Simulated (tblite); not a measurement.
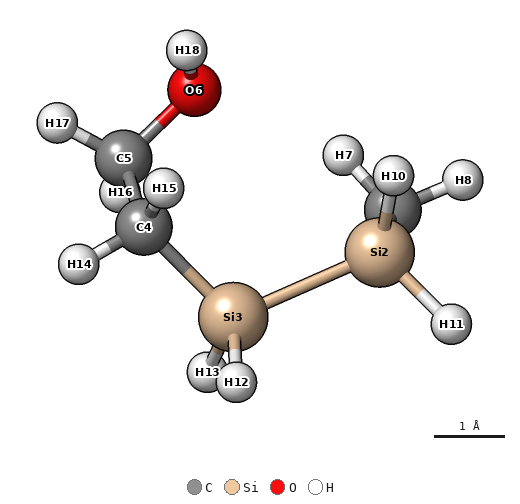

Fig. 1: The starting structure (ball-and-stick view, seen at a tilt; atoms are numbered from 1 in the order of the input). Bond lengths as drawn: C–C 1.54 Å, C–H 1.09 to 1.10 Å, C–O 1.42 Å, C–Si 1.85 to 1.86 Å, H–O 0.97 Å, H–Si 1.48 to 1.49 Å and Si–Si 2.32 Å.

# Geometry relaxation of C$_{3}$H$_{12}$OSi$_{2}$ (part 1 of 2)

- system: C$_{3}$H$_{12}$OSi$_{2}$, SMILES C[SiH2][SiH2]CCO
- method: GFN2-xTB geometry optimisation, gas phase (tblite 0.8.0)

It belongs to a series of runs on one base structure; here: constitutional isomer.

Log:
```
step      E/eV     max force
  0    -545.00642    1.501
  1    -545.08484    0.560
  2    -545.10391    0.344
  3    -545.11917    0.297
  4    -545.12790    0.321
  5    -545.13631    0.258
  6    -545.14365    0.262
  7    -545.15090    0.248
  8    -545.15645    0.194
  9    -545.16008    0.115
 10    -545.16263    0.119
 11    -545.16493    0.114
 12    -545.16748    0.152
 13    -545.17035    0.154
 14    -545.17304    0.121
 15    -545.17528    0.122
 16    -545.17748    0.111
 17    -545.18021    0.135
 18    -545.18328    0.149
 19    -545.18591    0.117
 20    -545.18800    0.109
 21    -545.19027    0.124
 22    -545.19320    0.116
 23    -545.19665    0.135
 24    -545.19969    0.123
 25    -545.20186    0.090
 26    -545.20370    0.103
 27    -545.20576    0.121
 28    -545.20788    0.112
 29    -545.20967    0.103
 30    -545.21123    0.098
 31    -545.21289    0.122
 32    -545.21491    0.134
 33    -545.21704    0.112
 34    -545.21862    0.085
 35    -545.21959    0.070
 36    -545.22035    0.078
 37    -545.22128    0.092
 38    -545.22255    0.101
 39    -545.22393    0.128
 40    -545.22503    0.084
 41    -545.22589    0.090
 42    -545.22657    0.074
 43    -545.22743    0.072
 44    -545.22811    0.079
 45    -545.22891    0.059
 46    -545.22950    0.056
 47    -545.22992    0.049
 48    -545.23025    0.046
 49    -545.23063    0.051
 50    -545.23104    0.056
 51    -545.23138    0.044
 52    -545.23159    0.033
 53    -545.23173    0.036
 54    -545.23188    0.036
 55    -545.23206    0.033
 56    -545.23220    0.021
 57    -545.23227    0.019
 58    -545.23233    0.023
 59    -545.23242    0.026
 60    -545.23257    0.030
 61    -545.23274    0.028
 62    -545.23288    0.029
 63    -545.23299    0.027
 64    -545.23312    0.030
 65    -545.23333    0.033
 66    -545.23360    0.036
 67    -545.23384    0.034
 68    -545.23402    0.031
 69    -545.23418    0.037
 70    -545.23444    0.041
 71    -545.23482    0.043
 72    -545.23516    0.040
 73    -545.23534    0.021
 74    -545.23543    0.022
 75    -545.23552    0.018
 76    -545.23561    0.021
 77    -545.23571    0.023
 78    -545.23580    0.023
 79    -545.23588    0.021
 80    -545.23594    0.017
 81    -545.23599    0.014
 82    -545.23602    0.016
 83    -545.23607    0.022
 84    -545.23615    0.027
 85    -545.23624    0.026
 86    -545.23632    0.017
 87    -545.23636    0.017
 88    -545.23641    0.016
 89    -545.23647    0.023
 90    -545.23655    0.026
 91    -545.23661    0.017
 92    -545.23664    0.011
 93    -545.23666    0.011
 94    -545.23668    0.010
 95    -545.23670    0.012
 96    -545.23672    0.011
 97    -545.23674    0.011
 98    -545.23675    0.009
```

Trajectory as extended XYZ (Å, eV, eV/Å), 12 of the 99 frames kept, from step=0 to step=98:
```
18
Properties=species:S:1:pos:R:3:forces:R:3 step=0 energy=-545.00642
C    -2.2649    0.2102    0.9459   -0.8570   0.0090   1.0570
Si   -1.6629    0.5672   -0.7663    0.5880   0.1460  -1.0580
Si    0.0746   -0.8739   -1.2983   -1.4220  -0.2800  -0.3920
C     1.7040   -0.2647   -0.6339    1.0740  -0.6010   0.2280
C     1.8366   -0.2453    0.8983   -0.0110   0.6790  -0.3930
O     1.1710    0.8974    1.4149    0.0860  -0.0420   0.1540
H    -1.4962    0.3690    1.6978    0.0250  -0.0370  -0.0700
H    -3.1039    0.8762    1.2052    0.2630  -0.3210  -0.0090
H    -2.6234   -0.8214    1.0408    0.0860   0.2830   0.0050
H    -1.2088    1.9743   -0.8781   -0.2090  -0.1100   0.0340
H    -2.7767    0.3689   -1.7244    0.0930   0.1330   0.1430
H     0.1786   -0.9586   -2.7813    0.1570  -0.0870   0.3070
H    -0.2202   -2.2429   -0.7928    0.2690   0.1990  -0.1320
H     2.4762   -0.9486   -1.0240    0.0020   0.3420   0.0970
H     1.9064    0.7320   -1.0341    0.1570  -0.0860   0.1260
H     1.4152   -1.1364    1.3759   -0.1070   0.2300  -0.1570
H     2.8935   -0.1734    1.1822    0.1230  -0.1900  -0.0020
H     1.6921    1.6764    1.1604   -0.3180  -0.2680   0.0620
18
Properties=species:S:1:pos:R:3:forces:R:3 step=9 energy=-545.16008
C    -2.2972    0.2282    0.9760    0.0160  -0.0020  -0.0210
Si   -1.6668    0.5885   -0.7749    0.0860  -0.0360  -0.0670
Si    0.0453   -0.8804   -1.3031   -0.0680  -0.0160  -0.0420
C     1.7448   -0.3015   -0.6478   -0.0160   0.0490  -0.0310
C     1.8502   -0.2301    0.8725   -0.0260   0.0300   0.0250
O     1.1685    0.8726    1.4293   -0.1070   0.0040  -0.0090
H    -1.4985    0.3728    1.6962   -0.0080   0.0320   0.0510
H    -3.1286    0.8670    1.2539   -0.0070   0.0430   0.0300
H    -2.6331   -0.8013    1.0571   -0.0230  -0.0360   0.0150
H    -1.2598    2.0025   -0.8771   -0.0450  -0.0300   0.0350
H    -2.7894    0.4232   -1.7180    0.0170   0.0350   0.0370
H     0.2310   -1.0071   -2.7622    0.0190  -0.0110   0.0620
H    -0.1590   -2.2587   -0.8127    0.0550   0.0800  -0.0040
H     2.5380   -0.9491   -1.0201   -0.0150  -0.0690   0.0120
H     1.9535    0.6933   -1.0448    0.0710   0.0630  -0.0490
H     1.3812   -1.1018    1.3357    0.0890  -0.0490  -0.0280
H     2.9103   -0.2031    1.1674   -0.0240  -0.0180   0.0670
H     1.6009    1.6914    1.1609   -0.0130  -0.0690  -0.0820
18
Properties=species:S:1:pos:R:3:forces:R:3 step=18 energy=-545.18328
C    -2.3007    0.2357    0.9956    0.0240   0.0070  -0.0520
Si   -1.6657    0.5913   -0.7549    0.0970  -0.0170  -0.0770
Si    0.0627   -0.8549   -1.3107   -0.0270  -0.0350  -0.0300
C     1.7712   -0.2914   -0.6602   -0.0090  -0.0450  -0.0830
C     1.8428   -0.2359    0.8577   -0.0200  -0.0030   0.0440
O     1.1049    0.8367    1.3956   -0.0970   0.0330   0.0120
H    -1.5089    0.3855    1.7215    0.0180   0.0010   0.0420
H    -3.1272    0.8858    1.2600   -0.0450   0.0360   0.0360
H    -2.6457   -0.7896    1.0807   -0.0230  -0.0520   0.0320
H    -1.2972    2.0137   -0.8399    0.0520   0.0300   0.0310
H    -2.7915    0.4626   -1.6978   -0.0010  -0.0530   0.0110
H     0.2721   -1.0376   -2.7616   -0.0400   0.0630   0.0580
H    -0.0913   -2.2325   -0.7969   -0.0260   0.0740   0.0060
H     2.5289   -0.9883   -1.0075    0.1080  -0.0890  -0.0520
H     2.0390    0.6840   -1.0709    0.0140   0.0430   0.0210
H     1.4033   -1.1397    1.2839   -0.0080  -0.0260   0.0490
H     2.8851   -0.1753    1.2038    0.0550   0.0030  -0.0380
H     1.5094    1.6561    1.0901   -0.0730   0.0290  -0.0110
18
Properties=species:S:1:pos:R:3:forces:R:3 step=27 energy=-545.20576
C    -2.2971    0.2444    1.0129    0.0170   0.0240  -0.0020
Si   -1.6328    0.6040   -0.7276    0.0440  -0.0300   0.0180
Si    0.0959   -0.8193   -1.3183   -0.0340  -0.0630  -0.0200
C     1.8267   -0.3176   -0.6818   -0.0660  -0.0080  -0.0680
C     1.8319   -0.2483    0.8344    0.0090   0.0160   0.0490
O     0.9871    0.7728    1.3157   -0.0630   0.0260   0.0570
H    -1.5207    0.3940    1.7541    0.0500  -0.0070   0.0420
H    -3.1178    0.9099    1.2565   -0.0720   0.0310   0.0360
H    -2.6590   -0.7741    1.1112   -0.0030  -0.0370  -0.0370
H    -1.2713    2.0310   -0.7710    0.0140   0.0200  -0.0260
H    -2.7645    0.4451   -1.6602    0.0310   0.0190  -0.0190
H     0.2677   -1.0026   -2.7719   -0.0240   0.0250   0.0470
H    -0.0686   -2.1733   -0.7557   -0.0440  -0.0160  -0.0640
H     2.5639   -1.0470   -1.0105    0.0710  -0.0380   0.0180
H     2.1446    0.6493   -1.0761   -0.0090   0.0220  -0.0450
H     1.4385   -1.1719    1.2639    0.0000  -0.0300  -0.0110
H     2.8522   -0.1112    1.2158    0.0880   0.0640   0.0530
H     1.3145    1.6213    0.9970   -0.0100  -0.0170  -0.0290
18
Properties=species:S:1:pos:R:3:forces:R:3 step=36 energy=-545.22035
C    -2.2924    0.2591    1.0329    0.0090  -0.0200  -0.0050
Si   -1.5950    0.6152   -0.6965    0.0030  -0.0070   0.0180
Si    0.1072   -0.8287   -1.3096   -0.0200  -0.0190  -0.0160
C     1.8501   -0.3386   -0.6843   -0.0660  -0.0090  -0.0340
C     1.8361   -0.2378    0.8323   -0.0030  -0.0020   0.0030
O     0.9224    0.7348    1.2903   -0.0450   0.0050  -0.0130
H    -1.5273    0.3879    1.7908    0.0090   0.0060   0.0130
H    -3.1219    0.9154    1.2792    0.0020   0.0230  -0.0180
H    -2.6551   -0.7624    1.0986   -0.0130  -0.0350   0.0050
H    -1.2327    2.0409   -0.7607    0.0270   0.0290   0.0050
H    -2.7068    0.4522   -1.6513   -0.0120   0.0290  -0.0100
H     0.2389   -0.9603   -2.7709    0.0270  -0.0040   0.0240
H    -0.1082   -2.1923   -0.7930    0.0310  -0.0110  -0.0350
H     2.5962   -1.0749   -0.9817   -0.0170  -0.0110  -0.0020
H     2.1654    0.6168   -1.1107   -0.0010   0.0060   0.0170
H     1.4926   -1.1850    1.2539    0.0200   0.0140   0.0740
H     2.8361   -0.0257    1.2367    0.0620   0.0030  -0.0280
H     1.1854    1.5898    0.9321   -0.0120   0.0020   0.0020
18
Properties=species:S:1:pos:R:3:forces:R:3 step=45 energy=-545.22891
C    -2.2871    0.2579    1.0419   -0.0080  -0.0140  -0.0120
Si   -1.5754    0.6236   -0.6780    0.0290  -0.0440  -0.0240
Si    0.0959   -0.8466   -1.3098    0.0350  -0.0380  -0.0280
C     1.8358   -0.3595   -0.6769   -0.0460  -0.0090  -0.0310
C     1.8380   -0.2256    0.8378    0.0090  -0.0010  -0.0240
O     0.8855    0.7179    1.2804    0.0320   0.0090   0.0040
H    -1.5324    0.3763    1.8120   -0.0040   0.0230  -0.0010
H    -3.1165    0.9191    1.2733   -0.0060   0.0220   0.0260
H    -2.6573   -0.7614    1.0971   -0.0200  -0.0340  -0.0050
H    -1.1870    2.0433   -0.7437    0.0360   0.0220   0.0360
H    -2.6797    0.4998   -1.6457   -0.0490   0.0120  -0.0130
H     0.2508   -0.9433   -2.7722   -0.0010   0.0090   0.0180
H    -0.1037   -2.2331   -0.8513   -0.0040   0.0190   0.0060
H     2.5769   -1.1018   -0.9726   -0.0010   0.0140   0.0270
H     2.1495    0.5917   -1.1156    0.0020  -0.0230  -0.0020
H     1.5495   -1.1712    1.3039    0.0030   0.0180  -0.0120
H     2.8391    0.0442    1.2065    0.0030   0.0180   0.0260
H     1.1094    1.5752    0.9010   -0.0110  -0.0050   0.0110
18
Properties=species:S:1:pos:R:3:forces:R:3 step=53 energy=-545.23173
C    -2.2914    0.2538    1.0391   -0.0010   0.0020   0.0050
Si   -1.5706    0.6168   -0.6786    0.0090  -0.0150   0.0030
Si    0.0949   -0.8612   -1.3178    0.0140   0.0020   0.0100
C     1.8301   -0.3676   -0.6759   -0.0090   0.0010  -0.0100
C     1.8414   -0.2149    0.8377   -0.0050  -0.0020  -0.0140
O     0.8786    0.7156    1.2840    0.0010   0.0080  -0.0100
H    -1.5372    0.3763    1.8089    0.0110  -0.0260   0.0040
H    -3.1139    0.9230    1.2740   -0.0220  -0.0010  -0.0140
H    -2.6673   -0.7641    1.0959   -0.0070   0.0020   0.0090
H    -1.1504    2.0309   -0.7105    0.0130  -0.0020   0.0030
H    -2.6861    0.5301   -1.6400    0.0010   0.0130  -0.0080
H     0.2591   -0.9359   -2.7812   -0.0080  -0.0110   0.0330
H    -0.1041   -2.2488   -0.8637   -0.0060   0.0190  -0.0090
H     2.5728   -1.1130   -0.9593    0.0030   0.0070   0.0080
H     2.1444    0.5763   -1.1289    0.0040  -0.0040  -0.0020
H     1.5723   -1.1601    1.3152    0.0040   0.0030  -0.0050
H     2.8405    0.0766    1.1975   -0.0050  -0.0040  -0.0040
H     1.0781    1.5727    0.8919    0.0040   0.0080   0.0040
```

Run time: the GFN2-xTB geometry optimisation behind this (18 atoms in its input) took 0.72 s of wall time on one thread of Arm Neoverse V1, with a peak memory of 0.18 GiB. The host was shared, so the time is rough.
